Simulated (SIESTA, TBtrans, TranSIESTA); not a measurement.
# Transport through 4 layers of CaO(001) between Ta(100) leads (relaxed at zero bias, lead layers held), part 2 of 4

Which level of theory is enough for the transmission of 4 layers of CaO(001) between Ta(100) leads (relaxed at zero bias, lead layers held)? The current runs along the third cell vector; the first and last atoms are layers of the leads.

SIESTA 5.4.2, TranSIESTA 5.4.2 and TBtrans 5.4.2; PBE, numerical atomic orbitals (DZP), PseudoDojo norm-conserving files converted to PSML; other levels are named step by step (the session's first sound run).

So far. Step 2 (Relaxation with the leads held): The path lists 10 of the run's 11 geometries; the energy of the last one is missing from the table. From the first geometry to the last the energy changes by -0.826 eV. Step 3 (Bulk run of the lead): SIESTA lists orbital radii in bohr. The longest on the lead's atoms, 6.78 bohr, is 3.59 Å, so two such orbitals overlap up to 7.17 Å; the nearest atoms of layers two apart are 8.63 Å apart.

## Step 4: Self-consistent junction, 0 V

This step: PBE, numerical atomic orbitals (DZP), PseudoDojo norm-conserving files converted to PSML; open system by non-equilibrium Green functions (TranSIESTA 5.4.2).

System of this step: 4 layers of CaO(001) between Ta(100) leads as built, then relaxed. The cell holds 20 atoms: 12 Ta, 4 O and 4 Ca. Its edges and angles: a = 3.320 Å, b = 3.320 Å, c = 29.980 Å, α = 90.0°, β = 90.0°, γ = 90.0°. Regions: left electrode layer, 4 atoms (4 Ta); scattering region, 12 atoms (4 Ta, 4 O and 4 Ca); right electrode layer, 4 atoms (4 Ta). The structure's axis is c.

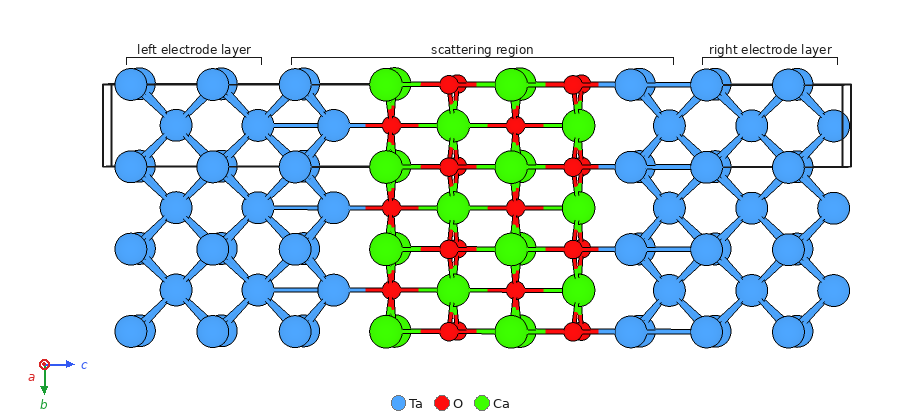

The cell of this step (tantalum blue, oxygen red, calcium green). 1×3×1 cells are drawn. Some periodic images of atoms are drawn too.

The scattering region is made self-consistent with the leads attached; the density comes from a contour in the complex plane, and the charge is free to flow in or out.

Contents of DEV.fdf:

```
SystemLabel DEV
NumberOfAtoms 20
NumberOfSpecies 3
%block ChemicalSpeciesLabel
  1 73 Ta
  2 8 O
  3 20 Ca
%endblock ChemicalSpeciesLabel
LatticeConstant 1.0 Ang
%block LatticeVectors
  3.320000 0.000000 0.000000
  0.000000 3.320000 0.000000
  0.000000 0.000000 29.980000
%endblock LatticeVectors
AtomicCoordinatesFormat Ang
%block AtomicCoordinatesAndAtomicSpecies
  0.000000 0.000000 0.830000 1
  1.660000 1.660000 2.490000 1
  0.000000 0.000000 4.150000 1
  1.660000 1.660000 5.810000 1
  0.000000 -0.000000 7.489552 1
  1.660000 1.660000 8.880706 1
  1.660000 1.660000 11.224863 2
  -0.000000 -0.000000 11.172694 3
  -0.000000 -0.000000 13.724969 2
  1.660000 1.660000 13.729278 3
  1.660000 1.660000 16.254879 2
  0.000000 -0.000000 16.250936 3
  -0.000000 -0.000000 18.754915 2
  1.660000 1.660000 18.807401 3
  -0.000000 -0.000000 21.099097 1
  1.660000 1.660000 22.490498 1
  0.000000 0.000000 24.170000 1
  1.660000 1.660000 25.830000 1
  0.000000 0.000000 27.490000 1
  1.660000 1.660000 29.150000 1
%endblock AtomicCoordinatesAndAtomicSpecies
XC.Functional GGA
XC.Authors PBE
PAO.BasisSize DZP
PAO.EnergyShift 0.01 Ry
PAO.SplitNorm 0.15
Mesh.Cutoff 300 Ry
ElectronicTemperature 300 K
Spin non-polarized
MaxSCFIterations 200
SCF.MustConverge true
SCF.DM.Tolerance 0.002
SCF.H.Tolerance 0.03 eV
TS.SCF.DM.Tolerance 0.0001
TS.SCF.H.Tolerance 2.205e-04 Ry
SCF.Mixer.Method Pulay
SCF.Mixer.Weight 0.05
SCF.Mixer.History 10
WriteMullikenPop 1
%block kgrid.MonkhorstPack
  8 0 0 0.0
  0 8 0 0.0
  0 0 2 0.0
%endblock kgrid.MonkhorstPack
%block TS.Elecs
  Left
  Right
%endblock TS.Elecs
%block TS.Elec.Left
  HS ELEC.TSHS
  DM-init bulk
  chemical-potential Left
  semi-inf-direction -A3
  electrode-position 1
  bulk true
  Eta 0.0001 eV
  Out-of-core true
  tbt.Out-of-core false
%endblock TS.Elec.Left
%block TS.Elec.Right
  HS ELEC.TSHS
  DM-init bulk
  chemical-potential Right
  semi-inf-direction +A3
  electrode-position end -1
  bulk true
  Eta 0.0001 eV
  Out-of-core true
  tbt.Out-of-core false
%endblock TS.Elec.Right
%block TS.ChemPots
  Left
  Right
%endblock TS.ChemPots
%block TS.ChemPot.Left
  mu V/2
  contour.eq
    begin
      C-Left
      T-Left
    end
%endblock TS.ChemPot.Left
%block TS.Contour.C-Left
  part circle
  from -90.0 eV + V/2 to -10 kT + V/2
  points 40
  method g-legendre
%endblock TS.Contour.C-Left
%block TS.Contour.T-Left
  part tail
  from prev to inf
  points 10
  method g-fermi
%endblock TS.Contour.T-Left
%block TS.ChemPot.Right
  mu -V/2
  contour.eq
    begin
      C-Right
      T-Right
    end
%endblock TS.ChemPot.Right
%block TS.Contour.C-Right
  part circle
  from -90.0 eV - V/2 to -10 kT - V/2
  points 40
  method g-legendre
%endblock TS.Contour.C-Right
%block TS.Contour.T-Right
  part tail
  from prev to inf
  points 10
  method g-fermi
%endblock TS.Contour.T-Right
TS.Elecs.Neglect.Principal true
TS.Contours.Eq.Pole 2.5 eV
%block TS.Contours.nEq
  neq
%endblock TS.Contours.nEq
%block TS.Contour.nEq.neq
  part line
  from -|V|/2 - 5 kT to |V|/2 + 5 kT
  delta 0.02 eV
  method mid-rule
%endblock TS.Contour.nEq.neq
Diag.ParallelOverK true
SaveElectrostaticPotential true
DM.UseSaveDM true
SolutionMethod transiesta
TS.Voltage 0 eV
TS.SCF.dQ.Converge false
TS.Contours.nEq.Eta 0.005 eV
```

Launch:

```bash
$ OMP_NUM_THREADS=1 mpirun -n 4 siesta DEV.fdf > dzp.scf0.out
```

Log:

```text
[set-up: chosen lines alone; mixer, timer, moment and ruler lines and repeats of a warning are left out throughout]
                           *  WELCOME TO SIESTA  *
reinit: Reading from file DEV.fdf
reinit: System Label: DEV
Semicore shell(s) with  8 electrons included in the valence for Ta
Semicore shell(s) with  8 electrons included in the valence for Ca
# WARNING: This information might be incomplete!
siesta: System type = bulk
initatomlists: Number of atoms, orbitals, and projectors:     20   316   508
redata: Spin configuration                          = none
redata: Mesh Cutoff                                 =   300.0000 Ry
redata: Max. number of SCF Iter                     =      200
Total number of electrons:   220.000000
siesta: k-grid: Number of k-points = 77
Electrode: Left has very few k-points in the semi-infinite direction, at least 20 is recommended.
ts: Voltage                                         =    0.0000 Volts
ts: Electronic temperature                          =  300.000000 K
ts: Solution method                                 =    BTD
ts:           >> Electrodes <<
ts: >> Left
ts:   Semi-infinite direction for electrode         = negative wrt. E3
ts:   Chemical shift                                =    0.000000 eV
ts:   Electronic temperature                        =  300.000000 K
ts:   Bulk H, S in electrode region                 =    T
ts: >> Right
ts:   Semi-infinite direction for electrode         = positive wrt. E3
ts:   Chemical shift                                =    0.000000 eV
ts:   Electronic temperature                        =  300.000000 K
ts:   Bulk H, S in electrode region                 =    T
ts:            >> Residual contour <<
ts:    Number of poles                              =   16
ts:          >> Equilibrium contour <<
 Left principal cell is perfect!
 Right principal cell is perfect!
Attempting to read DM, EDM from TSDE file... Failed...
Attempting to read DM from file... Failed...
transiesta: Initialization run using siesta
InitMesh: MESH = 36 x 36 x 320 = 414720
InitMesh: Mesh cutoff (required, used) =   300.000   314.875 Ry
[...]
iscf     Eharris(eV)        E_KS(eV)     FreeEng(eV)     dDmax    Ef(eV) dHmax(eV)
   scf:    1   -27169.757778   -27241.914900   -27241.942900  1.401616 -2.845342 33.076975
   scf:    2   -27231.795511   -27243.229971   -27243.262232  0.084904 -2.774239 37.459884
   scf:    3   -27227.320337   -27246.798220   -27246.819137  0.135948 -3.021601 40.607713
   scf:    4   -27263.036533   -27256.525703   -27256.550262  0.085217 -2.949212 15.991359
   scf:    5   -27258.826825   -27258.673862   -27258.698229  0.056055 -2.990053 12.191161
   scf:    6   -27260.797140   -27260.397219   -27260.421222  0.019737 -3.010374  6.991170
   scf:    7   -27263.605901   -27263.389640   -27263.413372  0.162414 -3.286221 14.272264
   scf:    8   -27264.394812   -27263.933449   -27263.957522  0.023358 -3.307738 10.861157
   scf:    9   -27264.792073   -27264.851800   -27264.879122  0.078148 -3.463000  4.003687
   scf:   10   -27263.892296   -27264.760940   -27264.789956  0.052137 -3.538474  7.535498
   scf:   11   -27264.814342   -27265.105131   -27265.134552  0.057387 -3.575493  2.719966
   scf:   12   -27265.145661   -27265.141884   -27265.171514  0.011867 -3.628906  3.332394
   scf:   13   -27265.207327   -27265.199424   -27265.228954  0.012941 -3.620689  0.327973
   scf:   14   -27265.205191   -27265.203469   -27265.233056  0.008877 -3.628415  0.311091
   scf:   15   -27265.203785   -27265.203962   -27265.233540  0.001889 -3.628662  0.145737
   scf:   16   -27265.204601   -27265.204342   -27265.233928  0.001566 -3.633558  0.143978
   scf:   17   -27265.204494   -27265.204463   -27265.234050  0.000410 -3.635388  0.033969
   scf:   18   -27265.204562   -27265.204518   -27265.234113  0.000416 -3.635703  0.039209
   scf:   19   -27265.204623   -27265.204581   -27265.234193  0.000789 -3.636706  0.057111
   scf:   20   -27265.204630   -27265.204613   -27265.234232  0.000355 -3.637007  0.020125
SCF Convergence by DM+H criterion
max |DM_out - DM_in|         :     0.0003554207
max |H_out - H_in|      (eV) :     0.0201249138
SCF cycle converged after 20 iterations
[...]
*  WELCOME TO TRANSIESTA  *
[...]
transiesta: Initializing bulk DM in electrodes.
[...]
transiesta: Charge distribution, target =    220.00000
Total charge                  [Q]  :    219.91677
Device                        [D]  :    114.11480
Left                          [E1] :    49.98545
Left                 / device [C1] :     1.90820
Right                         [E2] :    49.98545
Right                / device [C2] :     1.90831
Other                         [O]  :      2.01455
Excess charge                [dQ]  : -8.32328E-02
ts-q:         D        E1        C1        E2        C2         dQ
ts-q:   115.477    49.985     0.848    49.985     0.894 -0.795E+00
[...]
iscf     Eharris(eV)        E_KS(eV)     FreeEng(eV)     dDmax    Ef(eV) dHmax(eV)
ts-scf:    1   -31934.398584   -31950.732965   -31950.732965  0.211444 -3.637007 13.522279
ts-q:   115.189    49.985     1.974    49.985     1.887  0.104E+01
[... further lines left out ...]
ts-q:   114.965    49.985     1.476    49.985     1.483 -0.902E-01
ts-scf:   16   -31964.341479   -31965.369087   -31965.369087  0.007645 -3.637007  1.022260
ts-q:   114.982    49.985     1.511    49.985     1.511 -0.104E-01
ts-scf:   17   -31967.791843   -31966.595515   -31966.595515  0.008643 -3.637007  0.196079
ts-q:   114.986    49.985     1.519    49.985     1.519  0.994E-02
ts-scf:   18   -31967.200268   -31966.899023   -31966.899023  0.002045 -3.637007  0.024549
ts-q:   114.991    49.985     1.529    49.985     1.527  0.323E-01
ts-scf:   19   -31967.399149   -31967.150418   -31967.150418  0.003095 -3.637007  0.300084
ts-q:   114.984    49.985     1.518    49.985     1.520  0.684E-02
ts-scf:   20   -31966.465339   -31966.809039   -31966.809039  0.002947 -3.637007  0.059743
ts-q:   114.980    49.985     1.513    49.985     1.515 -0.635E-02
ts-scf:   21   -31966.466698   -31966.637982   -31966.637982  0.001603 -3.637007  0.196729
ts-q:   114.983    49.985     1.519    49.985     1.520  0.713E-02
ts-scf:   22   -31967.019714   -31966.829460   -31966.829460  0.001507 -3.637007  0.027590
ts-q:   114.985    49.985     1.522    49.985     1.522  0.140E-01
ts-scf:   23   -31967.005915   -31966.917886   -31966.917886  0.000814 -3.637007  0.057656
ts-q:   114.984    49.985     1.520    49.985     1.520  0.931E-02
ts-scf:   24   -31966.787140   -31966.852494   -31966.852494  0.000537 -3.637007  0.001250
ts-q:   114.984    49.985     1.520    49.985     1.520  0.964E-02
ts-scf:   25   -31966.868528   -31966.860516   -31966.860516  0.000078 -3.637007  0.003388
ts-q:   114.984    49.985     1.520    49.985     1.520  0.957E-02
ts-scf:   26   -31966.858106   -31966.859310   -31966.859310  0.000013 -3.637007  0.003566
ts-q:   114.984    49.985     1.520    49.985     1.520  0.923E-02
ts-scf:   27   -31966.850251   -31966.854776   -31966.854776  0.000041 -3.637007  0.000801
SCF Convergence by DM+H criterion
max |DM_out - DM_in|         :     0.0000406688
max |H_out - H_in|      (eV) :     0.0008012036
     Q(TS) - Q(dev)          :     0.0092294941
SCF cycle converged after 27 iterations
[...]
siesta: E_KS(eV) =           -27264.2389
[...]
Max    1.529748    constrained
[...]
Max    1.529748    constrained
[...]
transiesta: Charge distribution, target =    220.00000
Total charge                  [Q]  :    220.00923
Device                        [D]  :    114.98417
Left                          [E1] :    49.98545
Left                 / device [C1] :     1.51957
Right                         [E2] :    49.98545
Right                / device [C2] :     1.52005
Other                         [O]  :      2.01455
Excess charge                [dQ]  :  9.22949E-03
[...]
siesta: Final energy (eV):
siesta:  Band Struct. =   -6176.140991
siesta:       Kinetic =    8251.410314
siesta:       Hartree =    5907.517190
siesta:         Edftu =       0.000000
siesta:       Eso     =       0.000000
siesta:    Ext. field =       0.000000
siesta:         Exch. =   -5677.111164
siesta:         Corr. =    -416.056764
siesta:     Bulk bias =       0.000000
siesta:   Exch.-corr. =   -6093.167928
siesta:  Ion-electron =  -21639.492046
siesta:       Ion-ion =  -13690.506422
siesta:       Ekinion =       0.000000
siesta: D3 dispersion =       0.000000
siesta:         Total =  -27264.238891
ts:         E-dN  =       0.000000
ts:     Band Stru =   -3046.976706
ts:       Kinetic =    4553.033447
ts:      Ion-elec =  -22643.731063
ts:         Total =  -31966.854776
siesta:         Fermi =      -3.637007
siesta: Atomic forces (eV/Ang):
siesta:      1    0.000000   -0.000000    0.000671
siesta:      2    0.000000   -0.000000    0.091999
siesta:      3    0.000003   -0.000004   -0.096297
siesta:      4   -0.000002    0.000006   -0.613638
siesta:      5   -0.000000   -0.000001    1.529748
siesta:      6   -0.000000   -0.000000   -1.261717
siesta:      7    0.000000   -0.000000    0.054127
siesta:      8   -0.000000    0.000000   -0.053657
siesta:      9    0.000000   -0.000000    0.017048
siesta:     10   -0.000000    0.000000    0.007277
siesta:     11    0.000000   -0.000000   -0.015651
siesta:     12   -0.000000    0.000000   -0.009045
siesta:     13    0.000000   -0.000000   -0.053957
siesta:     14   -0.000000    0.000000    0.052444
siesta:     15   -0.000000   -0.000000    1.266186
siesta:     16   -0.000000   -0.000001   -1.525058
siesta:     17   -0.000002    0.000006    0.606228
siesta:     18    0.000003   -0.000004    0.096427
siesta:     19    0.000000   -0.000000   -0.091870
siesta:     20    0.000000   -0.000000   -0.000729
siesta: ----------------------------------------
siesta:    Tot   -0.000000    0.000000    0.000534
[...]
WARNING: BASIS_ENTHALPY and BASIS_HARRIS_ENTHALPY files are deprecated. They will be removed in future releases.
[...]
Mulliken Atomic Populations:
Atom #   charge [q] valence [e]  Species
     1    -0.000000   13.000000  Ta
     2    -0.000301   13.000301  Ta
     3    -0.002169   13.002169  Ta
     4     0.249962   12.750038  Ta
     5    -0.259061   13.259061  Ta
     6    -0.065719   13.065719  Ta
     7    -0.895999    6.895999  O
     8     0.925630    9.074370  Ca
     9    -1.023437    7.023437  O
    10     1.066573    8.933427  Ca
    11    -1.023459    7.023459  O
    12     1.066600    8.933400  Ca
    13    -0.896062    6.896062  O
    14     0.925640    9.074360  Ca
    15    -0.065937   13.065937  Ta
    16    -0.258743   13.258743  Ta
    17     0.249719   12.750281  Ta
    18    -0.002166   13.002166  Ta
    19    -0.000301   13.000301  Ta
    20    -0.000000   13.000000  Ta
--------------------
 Total    -0.009229
[...]
Job completed
Job completed
```

Wall time 4.3 min (4 MPI ranks of Arm Neoverse V1, shared host); peak memory 1.1 GiB.

This step gave:

- orbitals: 316
- excess charge of the open region: 0.00923 e

The potential energy less E_F, planar mean oscillates, so the rows of the table below give means over windows of 2 Å about each position, cut where the curve ends. Its first 14 maxima inside the range that stand out by 2 % of the span (Å: eV): 1.7: -6.98, 3.3: -7.00, 5.0: -6.96, 6.7: -6.65, 8.2: -11.8, 10.0: -2.41, 12.5: -2.21, 15.0: -2.37, 17.5: -2.21, 20.0: -2.41, 21.8: -11.8, 23.3: -6.65, 25.0: -6.96, 26.7: -7.00. Its first 14 minima: 0.8: -20.3, 2.5: -20.2, 4.1: -20.3, 5.8: -20.6, 7.5: -20.5, 8.9: -20.9, 11.1: -23.5, 13.8: -23.7, 16.2: -23.7, 18.8: -23.5, 21.1: -20.9, 22.5: -20.5, 24.2: -20.6, 25.9: -20.3.

Electrostatic, planar mean. Table of potential energy less E_F, planar mean by z; means over each step:

```
z (Å)  potential energy less E_F, planar mean (eV)
    0                                        -14.4
    2                                        -13.7
    4                                        -12.5
    6                                        -12.6
    8                                        -16.7
   10                                        -8.47
   12                                        -9.12
   14                                        -11.7
   16                                        -11.7
   18                                        -9.29
   20                                        -8.46
   22                                        -16.6
   24                                        -12.6
   26                                        -12.5
   28                                        -13.7
```

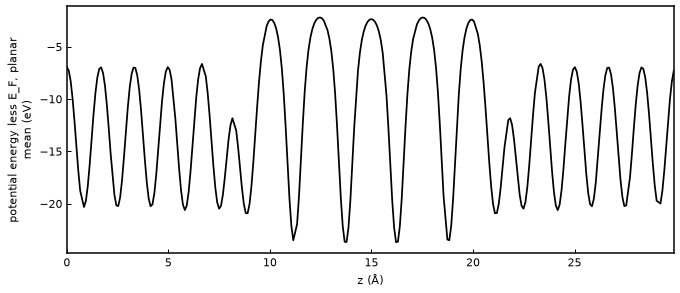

Potential energy less E_F, planar mean, plotted against z.

The open region is not held to a fixed charge; it ends 0.0092 electron over neutrality, which is small. The largest force on an atom between the electrode layers and over 3 Å from them is 1.3 eV/Å.

[end of part 2 of 4]

[Logs are printed without paths, hosts, clocks, repeated set-up lines and the standing remarks that a program may print on its own settings, such as how far it seeks lower states.]

[Hosts, paths, dates, database ids (printed as entryN), source tags and the programs' standing remarks are cut or masked in the printed files.]

[The hand estimate by Mott's formula is printed only where it lies within 25 % of the full integral.]
